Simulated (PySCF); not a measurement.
# What a change does: NMR shielding calculation on CH2ClF3Si

System: CH2ClF3Si, SMILES FC(F)(F)[SiH2]Cl.
Method of the first run: GIAO PBE0/STO-3G NMR shielding, non-relativistic, gas phase (PySCF 2.14.0).

The geometry comes from this level: PBE0-D3(BJ)/def2-SVP. Text and figures count atoms from 1; the logs count them from 0 in places.

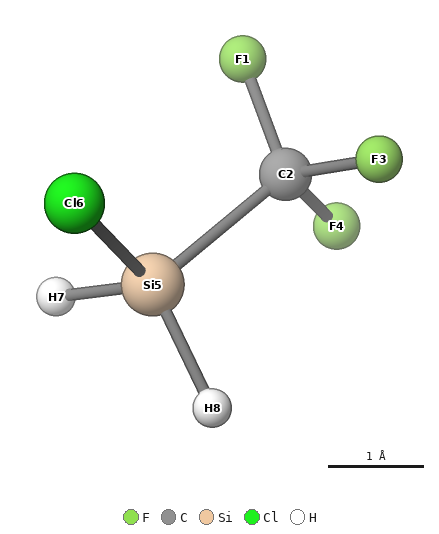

Figure 1. The input geometry (ball-and-stick view, seen at a tilt; atoms are numbered from 1 in the order of the input).

## Input, the first run
```
{"job": {"kind": "nmr", "xc": "PBE0", "basis": "STO-3G", "pop": true}, "charge": 0, "multiplicity": 1}
F      1.369473     0.039267    -1.354955
C      0.974716    -0.119022    -0.087184
F      1.623110     0.783078     0.656259
F      1.378694    -1.337021     0.311559
Si    -0.940892     0.002511     0.115230
Cl    -1.543102     1.859491    -0.517181
H     -1.552223    -1.055048    -0.727621
H     -1.248572    -0.168748     1.557046
```

The first line tells a small driver script what to run in PySCF; the rest is the geometry in Å.

Launched with:
```bash
OMP_NUM_THREADS=1 python <driver script> task.json out
```

Hardware: 1 CPU thread, shared host.

## Output (the first run)
```
coarse grid: 8832 points
cycle   1  E = -1074.7389494013  dE =  4.221e-01  |g| = 7.374e-01  |ddm| = 3.492e+00
cycle   2  E = -1074.7391053801  dE = -1.560e-04  |g| = 8.057e-01  |ddm| = 2.127e+00
cycle   3  E = -1074.9289458080  dE = -1.898e-01  |g| = 1.813e-02  |ddm| = 1.065e+00
cycle   4  E = -1074.9290662456  dE = -1.204e-04  |g| = 9.916e-03  |ddm| = 6.173e-02
cycle   5  E = -1074.9291054917  dE = -3.925e-05  |g| = 1.281e-03  |ddm| = 1.986e-02
cycle   6  E = -1074.9291061566  dE = -6.649e-07  |g| = 3.792e-04  |ddm| = 3.022e-03
final grid: 80440 points
cycle   7  E = -1074.8602224299  dE = -4.418e-06  |g| = 2.399e-03  |ddm| = 8.423e-03
cycle   8  E = -1074.8602225823  dE = -1.524e-07  |g| = 2.330e-03  |ddm| = 5.904e-03
cycle   9  E = -1074.8602241635  dE = -1.581e-06  |g| = 7.830e-05  |ddm| = 2.906e-03
cycle  10  E = -1074.8602241659  dE = -2.417e-09  |g| = 2.170e-05  |ddm| = 1.820e-04
cycle  11  E = -1074.8602241661  dE = -1.992e-10  |g| = 2.460e-06  |ddm| = 4.674e-05
converged SCF energy = -1074.8602241661

GIAO shielding tensors (ppm)
atom      isotropic    diamagn.    paramagn.     s11        s22        s33       span
  0 F      384.730     454.164     -69.434    330.856    406.877    416.457     85.601
  1 C      135.395     255.665    -120.270    114.675    145.437    146.072     31.397
  2 F      384.882     454.202     -69.321    330.766    407.113    416.766     85.999
  3 F      382.798     454.645     -71.847    330.951    407.032    410.412     79.461
  4 Si     564.995     867.849    -302.854    535.917    538.276    620.791     84.874
  5 Cl    1210.440    1129.251      81.189   1081.790   1255.291   1294.239    212.449
  6 H       29.635      30.153      -0.517     25.143     27.373     36.390     11.247
  7 H       29.638      30.177      -0.539     25.149     27.371     36.394     11.245
```

For the second run the input was changed thus:
```diff
-"basis": "STO-3G"
+"basis": "aug-cc-pVDZ"
```

How does the second run compare with the first run?

The total energy of the second run is 8262.5 kcal/mol lower, which measures the change of settings and not a stability. The HOMO goes from −5.25 to −9.36 eV. The LUMO goes from 4.04 to −0.68 eV. The dipole moment goes from 2.33 to 1.84 D. Of all shieldings, the largest change is that of Cl6, by −186.4 ppm. Diffuse functions give room to the loosely bound empty orbitals, which lowers the LUMO. The SCF takes 12 iterations against 11. The basis functions go from 40 to 164.

## Output (the second run)
```
coarse grid: 8832 points
cycle   1  E = -1087.8988785997  dE =  7.992e-01  |g| = 7.839e-01  |ddm| = 5.138e+00
cycle   2  E = -1087.7656386522  dE =  1.332e-01  |g| = 1.203e+00  |ddm| = 2.580e+00
cycle   3  E = -1088.0123433575  dE = -2.467e-01  |g| = 3.212e-02  |ddm| = 1.490e+00
cycle   4  E = -1088.0124978059  dE = -1.544e-04  |g| = 1.650e-02  |ddm| = 8.915e-02
cycle   5  E = -1088.0125563956  dE = -5.859e-05  |g| = 4.176e-03  |ddm| = 3.816e-02
cycle   6  E = -1088.0125610889  dE = -4.693e-06  |g| = 7.935e-04  |ddm| = 8.398e-03
final grid: 80440 points
cycle   7  E = -1088.0274050311  dE = -2.516e-05  |g| = 5.322e-03  |ddm| = 5.917e-02
cycle   8  E = -1088.0274008563  dE =  4.175e-06  |g| = 7.507e-03  |ddm| = 1.652e-02
cycle   9  E = -1088.0274103580  dE = -9.502e-06  |g| = 3.780e-04  |ddm| = 8.881e-03
cycle  10  E = -1088.0274103865  dE = -2.852e-08  |g| = 1.651e-04  |ddm| = 1.038e-03
cycle  11  E = -1088.0274103928  dE = -6.238e-09  |g| = 3.975e-05  |ddm| = 3.447e-04
cycle  12  E = -1088.0274103931  dE = -3.070e-10  |g| = 1.637e-05  |ddm| = 7.230e-05
converged SCF energy = -1088.0274103931

GIAO shielding tensors (ppm)
atom      isotropic    diamagn.    paramagn.     s11        s22        s33       span
  0 F      265.126     471.929    -206.802    177.954    277.075    340.351    162.397
  1 C       67.737     228.323    -160.586     64.679     68.414     70.119      5.439
  2 F      265.061     471.969    -206.908    178.110    276.907    340.167    162.057
  3 F      265.175     473.422    -208.247    173.807    282.631    339.088    165.281
  4 Si     443.375     890.771    -447.396    422.809    427.886    479.431     56.622
  5 Cl    1024.013    1147.231    -123.218    971.612   1037.712   1062.714     91.101
  6 H       26.133      26.653      -0.520     22.439     24.599     31.360      8.921
  7 H       26.132      26.677      -0.544     22.446     24.594     31.356      8.910
```

## The two runs side by side

| quantity | the first run | the second run |
| --- | --- | --- |
| outcome | converged | converged |
| total energy (hartree) | −1074.860224 | −1088.027410 |
| HOMO (eV) | −5.25 | −9.36 |
| LUMO (eV) | 4.04 | −0.68 |
| dipole moment (D) | 2.33 | 1.84 |
| shielding of F1 (ppm) | 384.7 | 265.1 |
| shielding of C2 (ppm) | 135.4 | 67.7 |
| shielding of F3 (ppm) | 384.9 | 265.1 |
| shielding of F4 (ppm) | 382.8 | 265.2 |
| shielding of Si5 (ppm) | 565.0 | 443.4 |
| shielding of Cl6 (ppm) | 1210.4 | 1024.0 |
| shielding of H8 (ppm) | 29.6 | 26.1 |
| SCF iterations | 11 | 12 |
| basis functions | 40 | 164 |
| wall time (shared host) | 2.5 s | 13 s |

Hardware used for the timed runs behind this: one thread of Arm Neoverse V1. The machines were shared with other jobs.
